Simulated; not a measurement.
**TiB: a trial structure relaxed**

Aim: relax a trial structure of TiB and see where it ends.

Computed with an electronic-structure code (DFT PBE, scalar-relativistic, plane waves, PAW, unless a step's input says otherwise).

## 1. The starting structure

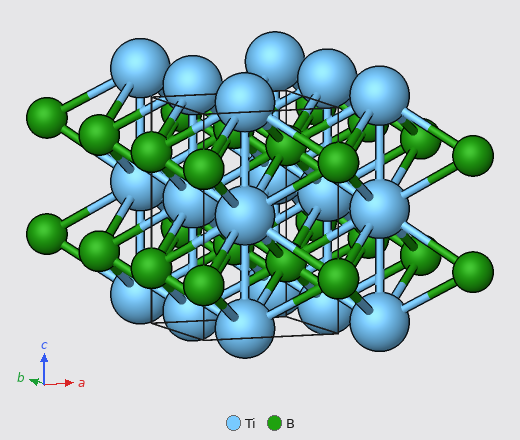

Start, viewed slightly off an axis; titanium blue, boron green. 2×3×1 cells are drawn. Atoms on the faces are drawn again on the opposite ones.

Structure file:

```cif
data_structure
_symmetry_space_group_name_H-M 'P 1'
_symmetry_Int_Tables_number 1
_cell_length_a 3.0239
_cell_length_b 3.0239
_cell_length_c 4.7726
_cell_angle_alpha 90.000
_cell_angle_beta 90.000
_cell_angle_gamma 90.000
_cell_volume 43.64
loop_
_atom_site_label
_atom_site_type_symbol
_atom_site_fract_x
_atom_site_fract_y
_atom_site_fract_z
_atom_site_occupancy
Ti1 Ti 0.50000 0.50000 0.00000 1
Ti2 Ti 0.50000 0.50000 0.50000 1
B1 B 0.00000 0.00000 0.75701 1
B2 B 0.00000 0.00000 0.24299 1
```

The cell is invented: random cell by space group and Wyckoff sites (P4/mmm, No. 123). Lengths come from tabulated atomic sizes and are only a guess.

## 2. The guess as it stands, on a coarse mesh

Input file input.yaml:

```yaml
crystal:
  lattice:
    - [3.02394705, 0.0, 0.0]
    - [0.0, 3.02394705, 0.0]
    - [0.0, 0.0, 4.77259909]
  atoms:
    - { symbol: Ti, position: [0.5, 0.5, 0.0] }
    - { symbol: Ti, position: [0.5, 0.5, 0.5] }
    - { symbol: B, position: [0.0, 0.0, 0.75701003] }
    - { symbol: B, position: [0.0, 0.0, 0.24298997] }
basis:
  ecutwfc: 420
kpoints:
  mp_grid: { grid: [6, 6, 4] }
hamiltonian:
  xc: pbe
scf:
  occupations: { method: gaussian, width: 0.1 }
  lower_state_search: "off"
output:
  forces: true
  stress: true
  eigenvalues: true
```

On the command line:

```
dft run input.yaml --threads 1 --pin off --max-ram 2560MiB --backend cpu --events-out ev --progress --plain --runs-dir out
```

Output, shortened:

```text
Warning: RAYON_NUM_THREADS=1 ignored (pool sized by the plan → 1); use --threads N
[...]
Pseudopotentials: kind: paw
Pseudopotential: Ti, paw, valence charge 12, recommended cutoff 420 eV (normal), Ti.paw
Pseudopotential: B, paw, valence charge 3, recommended cutoff 420 eV (normal), B.paw
Functional definition: PBE
[...]
Crystal: 4 atoms, lattice volume = 43.642 Å³
Basis set: ecut = 420 eV, 847 PW (Γ), exchange–correlation on 48×48×64 points (8 copies of the dense FFT grid, shifted against one another)
Bands: 19, of which v1, the nominal top of the filled ones, is band 15 counted from 1 (14 counted from 0)
Symmetry: 16 space group operations
Space group: P4/mmm (ITA 123), of the structure as read, at distance tolerance 3.5e-5 Å
k-points: 30 of 144
[...]
SCF iter   1: F=—  HF=-5311.694643 eV  |F-HF|=—  |Δ(HF+E_count)|=         —  Δρ=1.66e-2  dr2=1.68e-1  ethr=1.77e-3  ⟨swp⟩=4.1  Hψ=2245  notcnv=0
[...]
SCF iter   6: F=-5311.656037 eV  HF=-5311.656037 eV  |F-HF|=1.03e-8  |Δ(HF+E_count)|=   9.34e-8  Δρ=1.11e-5  dr2=4.42e-8  ethr=3.33e-10  ⟨swp⟩=5.6  Hψ=2384  notcnv=0
[...]
SCF converged after 6 iterations
Free energy (F): -5311.656037 eV
[...]
E sigma→0 (E₀):  -5311.649773 eV
Entropy (-TS):   -0.012528 eV (-3.132 meV/atom)
Fermi energy:    14.135026 eV
[...]
--- Forces (eV/Å), atoms counted from 1 ---
  atom   1  Ti     0.00000000    -0.00000000     0.00000000
  atom   2  Ti     0.00000000    -0.00000000     0.00000000
  atom   3  B      0.00000000     0.00000000     0.15574086
  atom   4  B      0.00000000     0.00000000    -0.15574086
[...]
--- Stress (GPa, compression-positive) ---
       -6.213676       0.000000       0.000000
        0.000000      -6.213676       0.000000
        0.000000       0.000000       0.195698
  P = ⅓ Tr σ = -4.0772 GPa (-40.772 kbar)
--- Band table (eV; the first three rows and the last of 30) ---
  k-point 0: bands = ["-42.4227", "-42.0777", "-19.4560", "-18.5981", "-18.5981", "-18.3493", "-18.3493", "-17.5935", "3.4058", "8.6935", "9.0936", "12.4972", "12.5859", "13.0124", "13.0124", "14.4885", "15.6258", "15.6258", "16.2677"]
[...]
```

Run time: 8.1 s. Hardware: 1 thread of Intel Xeon at 2.50GHz (Skylake/Cascade Lake), shared host; peak memory 0.34 GiB.

Read-out: pressure -4.1 GPa, largest force 0.16 eV/Å, gap on this mesh none (metal). A cheap, loose relaxation comes first.

## 3. Coarse relaxation

input.yaml: that of step 2 with these lines changed.

```diff
@@ -23 +23,6 @@
   eigenvalues: true
+relax:
+  adjacent_minimum: "off"
+  f_tol: 0.04
+  max_steps: 70
+  cell: { stress_tol: 0.4 }
```

On the command line:

```
dft run input.yaml --threads 1 --pin off --max-ram 2560MiB --backend cpu --events-out ev --progress --plain --runs-dir out
```

Output:

```text
Warning: RAYON_NUM_THREADS=1 ignored (pool sized by the plan → 1); use --threads N
Engine: dft, x86_64-unknown-linux-gnu
Pseudopotentials: kind: paw
Pseudopotential: Ti, paw, valence charge 12, recommended cutoff 420 eV (normal), Ti.paw
Pseudopotential: B, paw, valence charge 3, recommended cutoff 420 eV (normal), B.paw
Functional definition: PBE
  parameter kappa = 0.804
  parameter beta = 0.06672455060314922
  exchange = pbe_x(kappa = kappa, mu = beta*pi^2/3)
  correlation = pbe_c(beta = beta)
Crystal: 4 atoms, lattice volume = 43.642 Å³
Basis set: ecut = 420 eV, 847 PW (Γ), exchange–correlation on 48×48×64 points (8 copies of the dense FFT grid, shifted against one another)
Bands: 19, of which v1, the nominal top of the filled ones, is band 15 counted from 1 (14 counted from 0)
Symmetry: 16 space group operations
Space group: P4/mmm (ITA 123), of the structure as read, at distance tolerance 3.5e-5 Å
k-points: 30 of 144
Non-local potential: Ti, projectors of the file, l = 0: 3, l = 1: 2, l = 2: 3, l = 3: 1
Non-local potential: B, projectors of the file, l = 0: 2, l = 1: 2, l = 2: 1
PAW form: soft (Blöchl's): semilocal exchange-correlation on the pseudo side does not see the compensation charge
PAW one-centre angular grid: Ti, 590 points (default); XC on 64 Gauss nodes
PAW one-centre angular grid: B, 110 points (default); XC on 64 Gauss nodes
Initial density: superposition of atomic densities (neutral atoms: chi_scale 0, normalization atom), corrected by the library's trained network
Initial wavefunctions: pseudopotential atomic-orbital guess
Functional: x = pbe(κ = 0.804, μ = 0.2195149727645171), c = pbe(β = 0.06672455060314922)
SCF iter   1: F=—  HF=-5311.694643 eV  |F-HF|=—  |Δ(HF+E_count)|=         —  Δρ=1.66e-2  dr2=1.68e-1  ethr=1.77e-3  ⟨swp⟩=4.1  Hψ=2245  notcnv=0
preconditioner: auto → Kerker (q_TF=auto, 2.563 Å⁻¹)  [metal: Δε(μ)=0.037 eV  Ē_g=5.259 eV  σ=0.100 eV  W_gap=0.20  n_scr=14 (ndim 8)  ℏωp=21.0 eV  f_vac=0.000  D(μ)=2.31/eV (n_scr^D=20)]
SCF iter   2: F=—  HF=-5311.663823 eV  |F-HF|=—  |Δ(HF+E_count)|=   3.08e-2  Δρ=7.62e-3  dr2=3.11e-2  ethr=5.59e-4  ⟨swp⟩=2.0  Hψ=909  notcnv=0  defer=4
SCF iter   3: F=—  HF=-5311.656353 eV  |F-HF|=—  |Δ(HF+E_count)|=   7.47e-3  Δρ=2.11e-3  dr2=1.88e-3  ethr=1.04e-4  ⟨swp⟩=2.0  Hψ=703  notcnv=0  defer=4
SCF iter   4: F=—  HF=-5311.655985 eV  |F-HF|=—  |Δ(HF+E_count)|=   3.68e-4  Δρ=4.16e-4  dr2=6.11e-5  ethr=6.25e-6  ⟨swp⟩=2.5  Hψ=861  notcnv=0  defer=4
SCF iter   5: F=—  HF=-5311.656037 eV  |F-HF|=—  |Δ(HF+E_count)|=   5.17e-5  Δρ=6.80e-5  dr2=1.57e-6  ethr=2.04e-7  ⟨swp⟩=2.3  Hψ=833  notcnv=0  defer=4
SCF iter   6: F=-5311.656037 eV  HF=-5311.656037 eV  |F-HF|=1.05e-8  |Δ(HF+E_count)|=   9.29e-8  Δρ=1.11e-5  dr2=4.45e-8  ethr=3.33e-10  ⟨swp⟩=5.6  Hψ=2384  notcnv=0
SCF 1 converged in 6 iterations: F = -5311.656037 eV  dr2 = 4.45e-8
relax step   1: F+E_penalty+E_count = -5311.65603662 eV  Δ(F+E_penalty+E_count) = +0.000e0 eV  max|allowed force component| = 1.557e-1 eV/Å  Δτ_max = 0.0000 Å  P = -4.077 GPa  Ω = 43.642 Å³  (6 SCF iters, dr2 threshold 1.00e-7 eV, accepted)
Crystal: 4 atoms, lattice volume = 42.304 Å³
Basis set: ecut = 420 eV, 813 PW (Γ), exchange–correlation on 48×48×64 points (8 copies of the dense FFT grid, shifted against one another)
Initial density: handed on by an earlier stage of this run
Initial wavefunctions: those handed on with the density
iter 1 solved again at ethr=1.02e-4 eV; its pass at ethr=3.10e-3 eV (dr2=3.07e-2 eV) is discarded
SCF iter   1: F=—  HF=-5311.693136 eV  |F-HF|=—  |Δ(HF+E_count)|=         —  Δρ=5.63e-3  dr2=3.08e-2  ethr=1.02e-4  ⟨swp⟩=1.1  Hψ=3652  notcnv=0
preconditioner: auto → Kerker (q_TF=auto, 2.576 Å⁻¹)  [metal: Δε(μ)=0.045 eV  Ē_g=5.453 eV  σ=0.100 eV  W_gap=0.24  n_scr=14 (ndim 8)  ℏωp=21.4 eV  f_vac=0.000  D(μ)=2.18/eV (n_scr^D=20)]
SCF iter   2: F=—  HF=-5311.689708 eV  |F-HF|=—  |Δ(HF+E_count)|=   3.43e-3  Δρ=2.40e-3  dr2=6.00e-3  ethr=1.02e-4  ⟨swp⟩=1.4  Hψ=595  notcnv=0
SCF iter   3: F=—  HF=-5311.688888 eV  |F-HF|=—  |Δ(HF+E_count)|=   8.20e-4  Δρ=5.12e-4  dr2=1.59e-4  ethr=2.00e-5  ⟨swp⟩=1.8  Hψ=637  notcnv=0
SCF iter   4: F=—  HF=-5311.688922 eV  |F-HF|=—  |Δ(HF+E_count)|=   3.41e-5  Δρ=1.62e-4  dr2=1.01e-5  ethr=5.29e-7  ⟨swp⟩=2.1  Hψ=757  notcnv=0
iter 5 did not close the SCF: its close was put off for the readings that it lacked (scf_convergence_deferred on its scf_iter line)
SCF iter   5: F=-5311.688920 eV  HF=-5311.688920 eV  |F-HF|=8.53e-8  |Δ(HF+E_count)|=   2.55e-6  Δρ=2.48e-5  dr2=2.37e-7  ethr=3.37e-8  ⟨swp⟩=2.4  Hψ=868  notcnv=0
SCF iter   6: F=-5311.688920 eV  HF=-5311.688920 eV  |F-HF|=1.06e-8  |Δ(HF+E_count)|=   1.66e-9  Δρ=6.40e-6  dr2=1.74e-8  ethr=7.89e-10  ⟨swp⟩=2.4  Hψ=1985  notcnv=0
the search or the solves at the SCF's close seem to have found levels that the self-consistency loop had missed (the run counts 4). By its estimate they hold under 1e-12 electrons; where the run keeps them, the occupations were computed again with them
SCF 2 converged in 6 iterations: F = -5311.688920 eV  dr2 = 1.74e-8
relax step   2: F+E_penalty+E_count = -5311.68891959 eV  Δ(F+E_penalty+E_count) = -3.288e-2 eV  max|allowed force component| = 1.391e-1 eV/Å  Δτ_max = 0.0111 Å  P = +1.554 GPa  Ω = 42.304 Å³  energy of the carried Pulay correction = +1.000e-3 eV  (6 SCF iters, dr2 threshold 4.00e-7 eV, accepted)
Crystal: 4 atoms, lattice volume = 42.548 Å³
iter 1 solved again at ethr=5.41e-5 eV; its pass at ethr=3.10e-3 eV (dr2=1.62e-2 eV) is discarded
SCF iter   1: F=—  HF=-5311.697471 eV  |F-HF|=—  |Δ(HF+E_count)|=         —  Δρ=3.45e-3  dr2=1.64e-2  ethr=5.41e-5  ⟨swp⟩=1.0  Hψ=2898  notcnv=0
preconditioner: auto → Kerker (q_TF=auto, 2.574 Å⁻¹)  [metal: Δε(μ)=0.016 eV  Ē_g=5.394 eV  σ=0.100 eV  W_gap=0.09  n_scr=14 (ndim 8)  ℏωp=21.3 eV  f_vac=0.000  D(μ)=2.32/eV (n_scr^D=20)]
SCF iter   2: F=—  HF=-5311.696332 eV  |F-HF|=—  |Δ(HF+E_count)|=   1.14e-3  Δρ=1.57e-3  dr2=3.79e-3  ethr=5.41e-5  ⟨swp⟩=1.0  Hψ=571  notcnv=0
SCF iter   3: F=—  HF=-5311.695896 eV  |F-HF|=—  |Δ(HF+E_count)|=   4.36e-4  Δρ=2.51e-4  dr2=3.44e-5  ethr=1.26e-5  ⟨swp⟩=1.7  Hψ=607  notcnv=0
SCF iter   4: F=—  HF=-5311.695963 eV  |F-HF|=—  |Δ(HF+E_count)|=   6.76e-5  Δρ=8.17e-5  dr2=2.89e-6  ethr=1.15e-7  ⟨swp⟩=2.0  Hψ=764  notcnv=0
iter 5 did not close the SCF: its close was put off for the readings that it lacked (scf_convergence_deferred on its scf_iter line)
SCF iter   5: F=-5311.695963 eV  HF=-5311.695963 eV  |F-HF|=6.28e-8  |Δ(HF+E_count)|=   6.70e-7  Δρ=1.82e-5  dr2=1.26e-7  ethr=9.62e-9  ⟨swp⟩=2.8  Hψ=1063  notcnv=0
SCF iter   6: F=-5311.695963 eV  HF=-5311.695963 eV  |F-HF|=2.58e-9  |Δ(HF+E_count)|=   4.26e-9  Δρ=4.73e-6  dr2=7.34e-9  ethr=4.21e-10  ⟨swp⟩=2.3  Hψ=1971  notcnv=0
the search or the solves at the SCF's close seem to have found levels that the self-consistency loop had missed (the run counts 1). By its estimate they hold under 1e-12 electrons; where the run keeps them, the occupations were computed again with them
SCF 3 converged in 6 iterations: F = -5311.695963 eV  dr2 = 7.34e-9
relax step   3: F+E_penalty+E_count = -5311.69596263 eV  Δ(F+E_penalty+E_count) = -7.043e-3 eV  max|allowed force component| = 2.279e-1 eV/Å  Δτ_max = 0.0123 Å  P = +0.644 GPa  Ω = 42.548 Å³  energy of the carried Pulay correction = +8.153e-4 eV  (6 SCF iters, dr2 threshold 4.00e-7 eV, accepted)
[... 11 lines left out ...]
relax step   4: F+E_penalty+E_count = -5311.74384651 eV  Δ(F+E_penalty+E_count) = -4.788e-2 eV  max|allowed force component| = 5.665e-1 eV/Å  Δτ_max = 0.1250 Å  P = -4.138 GPa  Ω = 44.178 Å³  energy of the carried Pulay correction = -3.923e-4 eV  (7 SCF iters, dr2 threshold 4.00e-7 eV, accepted)
[... 11 lines left out ...]
relax step   5: F+E_penalty+E_count = -5311.62536469 eV  Δ(F+E_penalty+E_count) = +1.185e-1 eV  max|allowed force component| = 6.675e-1 eV/Å  Δτ_max = 0.1983 Å  P = +6.718 GPa  Ω = 43.331 Å³  energy of the carried Pulay correction = +2.299e-4 eV  (7 SCF iters, dr2 threshold 4.00e-7 eV, rejected (line search))
[... 13 lines left out ...]
relax step   6: F+E_penalty+E_count = -5311.88057299 eV  Δ(F+E_penalty+E_count) = -1.367e-1 eV  max|allowed force component| = 6.241e-1 eV/Å  Δτ_max = 0.0558 Å  P = -0.260 GPa  Ω = 43.378 Å³  energy of the carried Pulay correction = +1.946e-4 eV  (9 SCF iters, accepted)
[... 11 lines left out ...]
relax step   7: F+E_penalty+E_count = -5311.97798313 eV  Δ(F+E_penalty+E_count) = -9.741e-2 eV  max|allowed force component| = 2.991e-1 eV/Å  Δτ_max = 0.0976 Å  P = +2.110 GPa  Ω = 43.559 Å³  energy of the carried Pulay correction = +6.072e-5 eV  (7 SCF iters, dr2 threshold 4.00e-7 eV, accepted)
[... 12 lines left out ...]
relax step   8: F+E_penalty+E_count = -5311.98490115 eV  Δ(F+E_penalty+E_count) = -6.918e-3 eV  max|allowed force component| = 4.513e-2 eV/Å  Δτ_max = 0.0183 Å  P = -0.717 GPa  Ω = 44.016 Å³  energy of the carried Pulay correction = -2.743e-4 eV  (6 SCF iters, dr2 threshold 4.00e-7 eV, accepted)
[... 11 lines left out ...]
relax step   9: F+E_penalty+E_count = -5311.98545577 eV  Δ(F+E_penalty+E_count) = -5.546e-4 eV  max|allowed force component| = 5.502e-4 eV/Å  Δτ_max = 0.0014 Å  P = +0.090 GPa  Ω = 43.834 Å³  energy of the carried Pulay correction = -1.412e-4 eV  (6 SCF iters, dr2 threshold 4.00e-7 eV, accepted)
Basis set: ecut = 420 eV, 825 PW (Γ), exchange–correlation on 48×48×72 points (8 copies of the dense FFT grid, shifted against one another)
Initial wavefunctions: pseudopotential atomic-orbital guess (no wavefunctions were taken with the density)
iter 1 solved again at ethr=2.53e-8 eV; its pass at ethr=3.10e-3 eV (dr2=7.60e-6 eV) is discarded
SCF iter   1: F=—  HF=-5311.985722 eV  |F-HF|=—  |Δ(HF+E_count)|=         —  Δρ=1.62e-4  dr2=2.94e-7  ethr=2.53e-8  ⟨swp⟩=2.9  Hψ=3777  notcnv=0
preconditioner: auto → Kerker (q_TF=auto, 2.561 Å⁻¹)  [metal: Δε(μ)=0.025 eV  Ē_g=5.317 eV  σ=0.100 eV  W_gap=0.14  n_scr=14 (ndim 8)  ℏωp=21.0 eV  f_vac=0.000  D(μ)=1.71/eV (n_scr^D=16)]
SCF iter   2: F=—  HF=-5311.985726 eV  |F-HF|=—  |Δ(HF+E_count)|=   3.42e-6  Δρ=8.24e-5  dr2=7.86e-8  ethr=9.81e-10  ⟨swp⟩=1.0  Hψ=570  notcnv=0
iter 3 did not close the SCF: its close was put off for the readings that it lacked (scf_convergence_deferred on its scf_iter line)
SCF iter   3: F=-5311.985732 eV  HF=-5311.985732 eV  |F-HF|=3.87e-10  |Δ(HF+E_count)|=   6.48e-6  Δρ=1.12e-6  dr2=1.18e-10  ethr=2.62e-10  ⟨swp⟩=2.0  Hψ=712  notcnv=0
iter 4 did not close the SCF: its close was put off for the readings that it lacked (scf_convergence_deferred on its scf_iter line)
SCF iter   4: F=-5311.985732 eV  HF=-5311.985732 eV  |F-HF|=9.09e-12  |Δ(HF+E_count)|=  4.09e-10  Δρ=2.25e-7  dr2=1.44e-11  ethr=1.00e-12  ⟨swp⟩=2.2  Hψ=720  notcnv=0
iter 5 did not close the SCF: its close was put off for the readings that it lacked (scf_convergence_deferred on its scf_iter line)
SCF iter   5: F=-5311.985732 eV  HF=-5311.985732 eV  |F-HF|=9.09e-13  |Δ(HF+E_count)|=  1.27e-11  Δρ=5.17e-8  dr2=1.02e-12  ethr=1.00e-12  ⟨swp⟩=1.0  Hψ=570  notcnv=0
iter 6 did not close the SCF: its close was put off for the readings that it lacked (scf_convergence_deferred on its scf_iter line)
SCF iter   6: F=-5311.985732 eV  HF=-5311.985732 eV  |F-HF|=1.82e-12  |Δ(HF+E_count)|=    0.00e0  Δρ=1.76e-8  dr2=1.55e-13  ethr=1.00e-12  ⟨swp⟩=1.0  Hψ=570  notcnv=0
SCF iter   7: F=-5311.985732 eV  HF=-5311.985732 eV  |F-HF|=0.00e0  |Δ(HF+E_count)|=    0.00e0  Δρ=3.47e-9  dr2=5.40e-15  ethr=1.00e-12  ⟨swp⟩=1.0  Hψ=1260  notcnv=0
SCF 10 converged in 7 iterations: F = -5311.985732 eV  dr2 = 5.40e-15
relax step  10: F+E_penalty+E_count = -5311.98573212 eV  Δ(F+E_penalty+E_count) = -2.763e-4 eV  max|allowed force component| = 1.927e-5 eV/Å  Δτ_max = 0.0000 Å  P = +0.100 GPa  Ω = 43.834 Å³  stress off target by 1.13e-1 GPa  SCF on the basis re-selected at this cell (its energy is not comparable with the rows above)  (7 SCF iters)
basis re-selected at this cell: Δ(F+E_penalty+E_count) = -2.763e-4 eV, ΔP = +0.010 GPa vs the last step (what re-selecting the basis moved, of the pressure what is left beyond the Pulay correction that the steps carried, after the strain that the cell walked since its last selection, with what the two solves' SCF thresholds leave and, on support functions, any second-order correction that the steps lacked; it is no measure of the basis error at this ecutwfc). The dense FFT grid was sized anew with the basis: this SCF ran on 24×24×36 points, the steps before it on 24×24×32, so part of this shift can come from that change (see relax.cell in the input reference). This SCF's stress stands 1.13e-1 GPa from its target on what of the cell is left free (relax.cell.stress_tol is 4.00e-1 GPa) and its largest allowed force component is 1.93e-5 eV/Å (relax.f_tol is 4.00e-2 eV/Å): within both
SCF converged after 7 iterations
Free energy (F): -5311.985732 eV
Harris-Foulkes:  -5311.985732 eV  (|F-HF|=0.00e0)
Internal energy: -5311.977173 eV  (E = F + TS)
E sigma→0 (E₀):  -5311.981453 eV
Entropy (-TS):   -0.008559 eV (-2.140 meV/atom)
Fermi energy:    14.003415 eV
--- Per-component energies (eV) ---
  E_band       = -252.792902
  E_kinetic    = 645.849267
  E_local      = -1710.211973  (includes V_loc(G=0)·N_el)
  E_nonlocal   = 39.428431
  E_hartree    = 721.983321
  E_xc         = -260.928387
  E_vxc        = -322.662016  (∫ρ·V_xc dr)
  E_paw        = -2253.609713  (= ΣΔE_a)
  E_vpaw       = -349.163510  (= ΣTr[D̂ρ^β])
  E_aug_tail   = 0.000255  (compensation charges beyond the density's cutoff)
  E_ewald      = -2494.488374
  E_smearing   = -0.008559  (= −TS)
  E_closure    = 0.000000  (closes the sum)
  Σ components = -5311.985732   (vs F -5311.985732, Δ=0.00e0)
--- Forces (eV/Å), atoms counted from 1 ---
  atom   1  Ti     0.00000000     0.00000000     0.00000000
  atom   2  Ti     0.00000000     0.00000000     0.00000000
  atom   3  B      0.00000000     0.00000000     0.00001927
  atom   4  B      0.00000000     0.00000000    -0.00001927
  max |Σ_I F_I| component: 1.51e-28 eV/Å
--- Stress (GPa, compression-positive) ---
        0.093663       0.000000       0.000000
        0.000000       0.093663       0.000000
        0.000000       0.000000       0.112873
  P = ⅓ Tr σ = 0.1001 GPa (1.001 kbar)
--- Band table (eV; the first three rows and the last of 30) ---
  k-point 0: bands = ["-42.8896", "-42.0765", "-19.6140", "-19.1022", "-19.1022", "-18.2918", "-18.2918", "-17.8987", "2.9063", "8.4506", "9.0321", "12.3283", "12.4899", "13.1765", "13.1765", "14.1087", "15.2153", "15.2153", "16.0926"]
  k-point 1: bands = ["-42.8779", "-42.0905", "-19.4029", "-19.0963", "-19.0963", "-18.2986", "-18.2986", "-18.1394", "3.1420", "6.8808", "10.8188", "12.5432", "13.0172", "13.4636", "13.4636", "13.7882", "14.9635", "14.9635", "16.1787"]
  k-point 2: bands = ["-42.8657", "-42.1048", "-19.0903", "-19.0903", "-19.0401", "-18.5315", "-18.3056", "-18.3056", "3.4519", "6.0303", "11.8899", "13.0986", "13.1317", "13.7610", "14.0122", "14.0122", "14.4338", "14.4338", "16.3344"]
  k-point 29: bands = ["-42.8095", "-42.0404", "-19.3237", "-19.3237", "-18.9738", "-18.5809", "-18.5809", "-18.4541", "5.5051", "8.9591", "10.2406", "10.2406", "10.8931", "10.8931", "15.3045", "15.5995", "15.6914", "16.5378", "16.5378"]
--- Relaxed structure (9 steps of the walk, 8 accepted, 1 SCFs on fresh bases) ---
  F+E_penalty+E_count = -5311.98573212 eV   max|allowed force component| = 1.927e-5 eV/Å   (the final SCF, on the basis selected at the relaxed cell)
  cell:  # Å, volume = 43.8342 Å³
    - [3.0045187608582236, 5.789596175325769e-34, 0.0]
    - [5.789596175325769e-34, 3.0045187608582236, 0.0]
    - [0.0, 0.0, 4.855827063776006]
  atoms:
    - { symbol: Ti, position: [0.49999999999999994, 0.49999999999999994, 9.086890828582078e-20] }
    - { symbol: Ti, position: [0.49999999999999994, 0.49999999999999994, 0.49999999999999994] }
    - { symbol: B, position: [-4.108082613248778e-35, 1.490385005601421e-35, 0.8166789512260775] }
    - { symbol: B, position: [-9.631136906306939e-35, 1.092327038534166e-35, 0.1833210487739226] }
```

Run time: 85 s. Hardware: 1 thread of Intel Xeon at 2.50GHz (Skylake/Cascade Lake), shared host; peak memory 0.36 GiB.

Relaxation path:

| step | E - E(step 1) (eV/cell) | largest force component (eV/Å) | pressure (GPa) | volume (Å³) |
| --- | --- | --- | --- | --- |
| 1 | 0.0000 | 0.1557 | -4.08 | 43.64 |
| 2 | -0.0329 | 0.1391 | 1.55 | 42.30 |
| 3 | -0.0399 | 0.2279 | 0.64 | 42.55 |
| 4 | -0.0878 | 0.5665 | -4.14 | 44.18 |
| 5 | 0.0307 | 0.6675 | 6.72 | 43.33 |
| 6 | -0.2245 | 0.6241 | -0.26 | 43.38 |
| 7 | -0.3219 | 0.2991 | 2.11 | 43.56 |
| 8 | -0.3289 | 0.0451 | -0.72 | 44.02 |
| 9 | -0.3294 | 0.0006 | 0.09 | 43.83 |
| 10 | -0.3297 | 0.0000 | 0.10 | 43.83 |

Step 1 is the start. Step 10 repeats the geometry before it on a plane-wave basis chosen anew for that cell, so its energy need not be comparable with the rows above. Step 5 was tried and not accepted.

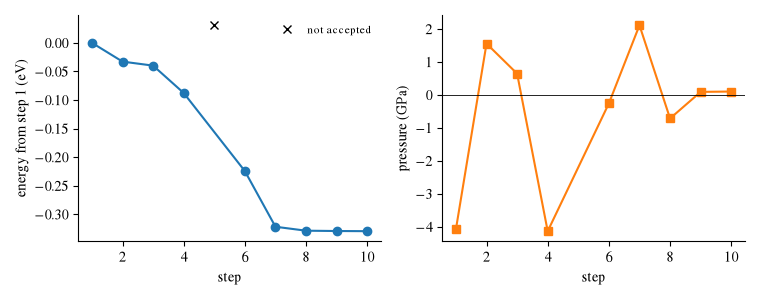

Energy and pressure along the relaxation.

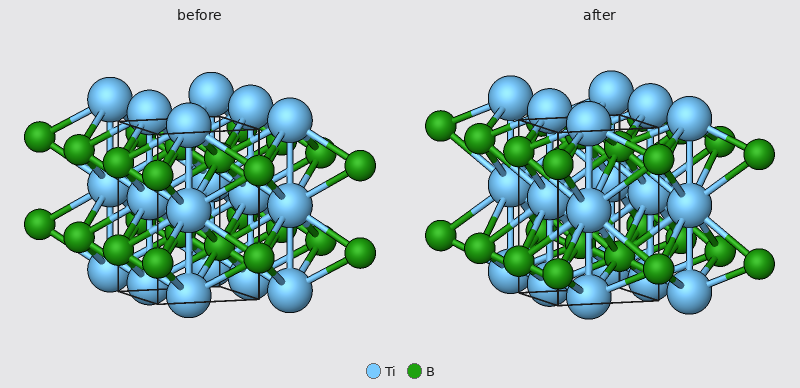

The structure before (left) and after (right) the relaxation, drawn at the same scale.

|  | before | after | change |
| --- | --- | --- | --- |
| a (Å) | 3.024 | 3.005 | -0.6 % |
| b (Å) | 3.024 | 3.005 | -0.6 % |
| c (Å) | 4.773 | 4.856 | +1.7 % |
| volume (Å³/atom) | 10.91 | 10.96 | +0.4 % |
| shortest distance (Å) | 2.319 | 1.780 | -23.2 % |
| space group (0.01 Å) | P4/mmm | P4/mmm | same |

Forces and stress were held to the start's 16 operations: a distortion of lower symmetry was not tested.

[end of part 1 of 2]
